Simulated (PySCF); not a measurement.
# CH7B2P: a changed input and its effect

System: CH7B2P.
Method of run A: GIAO PBE0/pcSseg-2 NMR shielding, non-relativistic, gas phase (PySCF 2.14.0).

The geometry comes from this level: PBE0-D3(BJ)/def2-SVP. Text and figures count atoms from 1; the logs count them from 0 in places.

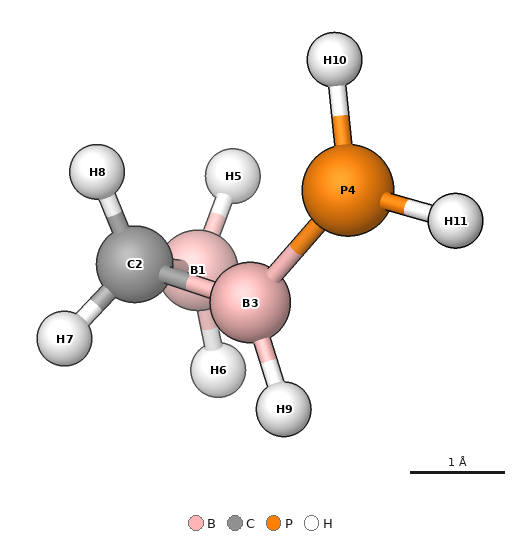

Fig. 1: The input geometry (ball-and-stick view, seen at a tilt; atoms are numbered from 1 in the order of the input). Bond lengths as drawn: B–C 1.55 to 1.58 Å, B–H 1.21 Å, B–P 1.80 Å, C–H 1.10 Å and H–P 1.40 Å.

### Input file, run A
```
{"job": {"kind": "nmr", "xc": "PBE0", "basis": "pcSseg-2", "pop": false}, "charge": 0, "multiplicity": 1}
B     -1.489073     0.835369     0.272155
C     -0.826886    -0.533749     0.582700
B      0.251027    -0.558018    -0.572086
P      1.966587    -0.068337    -0.325767
H     -1.199685     1.823703     0.908738
H     -2.262381     0.950143    -0.652913
H     -1.510931    -1.375145     0.384339
H     -0.381189    -0.596971     1.584803
H     -0.004568    -0.865255    -1.711566
H      2.531381     0.388152     0.876600
H      2.925718     0.000109    -1.347003
```

The first line tells a small driver script what to run in PySCF; the rest is the geometry in Å.

Launched with:
```bash
OMP_NUM_THREADS=1 python <driver script> task.json out
```

Hardware: 1 CPU thread, shared host.

### Output (run A)
```
coarse grid: 9224 points
cycle   1  E = -433.0641424746  dE =  1.154e-01  |g| = 3.826e-01  |ddm| = 2.136e+00
cycle   2  E = -433.0324340177  dE =  3.171e-02  |g| = 4.916e-01  |ddm| = 7.044e-01
cycle   3  E = -433.1074846445  dE = -7.505e-02  |g| = 4.836e-02  |ddm| = 4.528e-01
cycle   4  E = -433.1081153651  dE = -6.307e-04  |g| = 2.267e-02  |ddm| = 5.762e-02
cycle   5  E = -433.1082548322  dE = -1.395e-04  |g| = 3.950e-03  |ddm| = 2.139e-02
cycle   6  E = -433.1082588341  dE = -4.002e-06  |g| = 1.700e-03  |ddm| = 5.064e-03
final grid: 83160 points
cycle   7  E = -433.1173170575  dE = -5.983e-05  |g| = 6.740e-03  |ddm| = 3.206e-02
cycle   8  E = -433.1173072550  dE =  9.803e-06  |g| = 8.907e-03  |ddm| = 1.046e-02
cycle   9  E = -433.1173290506  dE = -2.180e-05  |g| = 6.859e-04  |ddm| = 6.553e-03
cycle  10  E = -433.1173291926  dE = -1.421e-07  |g| = 2.915e-04  |ddm| = 9.185e-04
cycle  11  E = -433.1173292193  dE = -2.665e-08  |g| = 4.269e-05  |ddm| = 2.713e-04
cycle  12  E = -433.1173292197  dE = -4.491e-10  |g| = 6.501e-06  |ddm| = 4.317e-05
converged SCF energy = -433.1173292197

GIAO shielding tensors (ppm)
atom      isotropic    diamagn.    paramagn.     s11        s22        s33       span
  0 B       19.246     192.319    -173.072    -51.291    -18.934    127.964    179.255
  1 C      139.410     246.515    -107.105     68.062    156.416    193.753    125.691
  2 B       47.391     195.796    -148.405    -20.320     30.737    131.754    152.074
  3 P      394.462     971.149    -576.687    233.382    388.631    561.372    327.990
  4 H       24.176      29.865      -5.689     17.879     26.322     28.326     10.447
  5 H       24.146      29.368      -5.223     18.207     26.379     27.851      9.644
  6 H       27.935      28.750      -0.815     24.798     26.435     32.572      7.774
  7 H       27.909      30.919      -3.009     25.595     27.307     30.827      5.232
  8 H       24.772      30.118      -5.346     21.164     25.344     27.809      6.645
  9 H       26.438      30.465      -4.028     22.935     23.888     32.489      9.553
 10 H       26.354      29.561      -3.207     22.674     23.364     33.025     10.351
```

For run B the input was changed thus:
```diff
-B     -1.489073     0.835369     0.272155
-C     -0.826886    -0.533749     0.582700
-B      0.251027    -0.558018    -0.572086
-P      1.966587    -0.068337    -0.325767
-H     -1.199685     1.823703     0.908738
-H     -2.262381     0.950143    -0.652913
-H     -1.510931    -1.375145     0.384339
-H     -0.381189    -0.596971     1.584803
-H     -0.004568    -0.865255    -1.711566
-H      2.531381     0.388152     0.876600
-H      2.925718     0.000109    -1.347003
+B     -1.541315     0.853533     0.277190
+C     -0.711081    -0.426491     0.569131
+B      0.347786    -0.531344    -0.580234
+P      2.200193    -0.624331    -0.253689
+H     -1.435053     1.841545     0.967528
+H     -2.284433     0.889960    -0.677437
+H     -1.384743    -1.283556     0.364107
+H     -0.282790    -0.476388     1.579265
+H     -0.013792    -0.689716    -1.724536
+H      2.377194     0.325414     0.789702
+H      2.733459     0.124046    -1.336992
```

What does this change do to the results?

With the same method and basis, run B lies 5.7 kcal/mol lower. The HOMO goes from −6.94 to −7.41 eV. The LUMO goes from −1.80 to −2.01 eV. The dipole moment goes from 1.54 to 0.37 D. Of all shieldings, the largest change is that of P4, by +68.6 ppm. The number of SCF iterations is the same.

### Output (run B)
```
coarse grid: 9224 points
cycle   1  E = -433.0863408949  dE =  2.084e-02  |g| = 3.347e-01  |ddm| = 2.101e+00
cycle   2  E = -433.0804099850  dE =  5.931e-03  |g| = 3.611e-01  |ddm| = 5.130e-01
cycle   3  E = -433.1163450684  dE = -3.594e-02  |g| = 4.335e-02  |ddm| = 2.732e-01
cycle   4  E = -433.1168335290  dE = -4.885e-04  |g| = 1.873e-02  |ddm| = 5.911e-02
cycle   5  E = -433.1169349676  dE = -1.014e-04  |g| = 3.531e-03  |ddm| = 2.147e-02
cycle   6  E = -433.1169377585  dE = -2.791e-06  |g| = 1.471e-03  |ddm| = 4.686e-03
final grid: 83160 points
cycle   7  E = -433.1263553764  dE = -5.908e-05  |g| = 6.453e-03  |ddm| = 3.022e-02
cycle   8  E = -433.1263498063  dE =  5.570e-06  |g| = 7.920e-03  |ddm| = 9.684e-03
cycle   9  E = -433.1263664426  dE = -1.664e-05  |g| = 4.582e-04  |ddm| = 5.651e-03
cycle  10  E = -433.1263664894  dE = -4.679e-08  |g| = 2.160e-04  |ddm| = 6.915e-04
cycle  11  E = -433.1263665030  dE = -1.362e-08  |g| = 5.402e-05  |ddm| = 2.352e-04
cycle  12  E = -433.1263665038  dE = -8.092e-10  |g| = 8.316e-06  |ddm| = 5.215e-05
converged SCF energy = -433.1263665038

GIAO shielding tensors (ppm)
atom      isotropic    diamagn.    paramagn.     s11        s22        s33       span
  0 B       12.092     191.959    -179.867    -62.001    -28.341    126.619    188.620
  1 C      122.577     246.160    -123.583     40.674    133.434    193.623    152.949
  2 B        7.523     196.092    -188.569    -90.844    -15.953    129.366    220.210
  3 P      463.034     967.755    -504.721    368.114    448.839    572.148    204.034
  4 H       23.797      29.693      -5.896     17.247     26.582     27.561     10.313
  5 H       23.404      29.651      -6.248     16.676     26.329     27.206     10.529
  6 H       27.688      28.829      -1.141     24.332     26.975     31.758      7.426
  7 H       26.948      31.093      -4.145     25.584     26.570     28.690      3.106
  8 H       22.567      30.679      -8.112     15.138     25.559     27.006     11.868
  9 H       27.873      30.653      -2.780     23.720     26.596     33.305      9.585
 10 H       27.759      29.656      -1.897     23.690     25.720     33.867     10.177
```

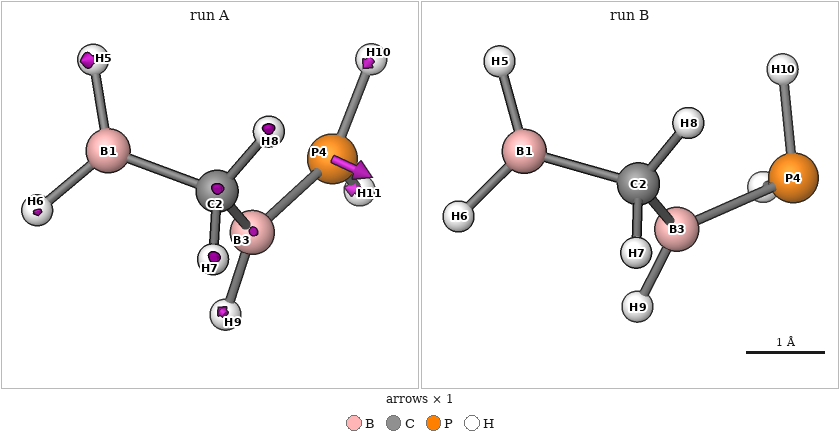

Fig. 2: The two input geometries at one scale (ball-and-stick view, seen at a tilt). The pink arrows on the first give the shifts of the atoms after the best rigid fit, at true length. The atom that moves furthest after the best rigid fit is P4 (0.60 Å). Largest moves by element: P 0.60 Å, H 0.25 Å, C 0.16 Å, B 0.10 Å. Among the contacts that change: B3–P4 1.801 → 1.883 Å, P4–H10 1.405 → 1.422 Å, C2–B3 1.580 → 1.566 Å, C2–H7 1.102 → 1.109 Å.

### The two runs side by side

| quantity | run A | run B |
| --- | --- | --- |
| outcome | converged | converged |
| total energy (hartree) | −433.117329 | −433.126367 |
| HOMO (eV) | −6.94 | −7.41 |
| LUMO (eV) | −1.80 | −2.01 |
| dipole moment (D) | 1.54 | 0.37 |
| shielding of B1 (ppm) | 19.2 | 12.1 |
| shielding of C2 (ppm) | 139.4 | 122.6 |
| shielding of B3 (ppm) | 47.4 | 7.5 |
| shielding of P4 (ppm) | 394.5 | 463.0 |
| shielding of H9 (ppm) | 24.8 | 22.6 |
| shielding of H10 (ppm) | 26.4 | 27.9 |
| shielding of H11 (ppm) | 26.4 | 27.8 |
| SCF iterations | 12 | 12 |
| basis functions | 249 | 249 |
| wall time (shared host) | 23 s | 20 s |

Hardware for the timed runs behind this: one thread of AMD EPYC 7B13. The machines were shared with other jobs.
